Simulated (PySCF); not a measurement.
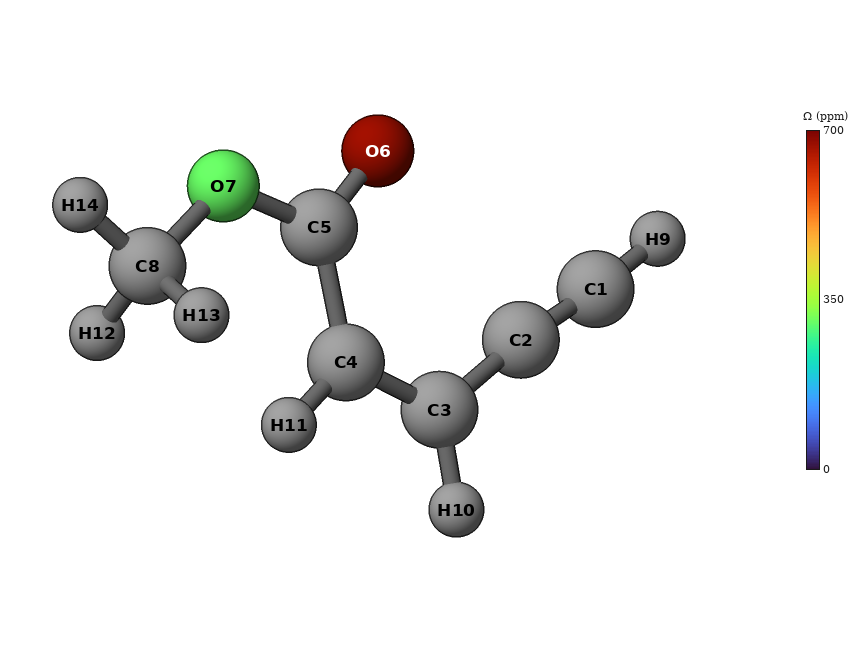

The O atoms are coloured by the span of their shielding tensor. Geometry: an end point of a reaction path computed with GFN2-xTB. Method: GIAO PBE0/pcSseg-1 NMR shielding, non-relativistic, gas phase (PySCF 2.14.0). Principal shieldings σ11 ≤ σ22 ≤ σ33, span Ω = σ33 − σ11, skew κ = 3(σiso − σ22)/Ω.

Question. Which O atom has the most anisotropic shielding?

Answer. O6, with a span of 670 ppm.

Give the shielding tensors of the O atoms.

```csv
atom,σ11,σ22,σ33,σiso,Ω,κ
O6,−381.7,−268.0,288.1,−120.5,669.8,0.66
O7,−32.0,235.3,273.6,159.0,305.5,−0.75
```

Shieldings and span in ppm.

The PBE0/pcSseg-1 NMR shielding run behind this (14 atoms in its input) needed 19 s of wall time on one thread of Arm Neoverse V1, with a peak memory of 0.77 GiB. The host was shared, so the time is rough.
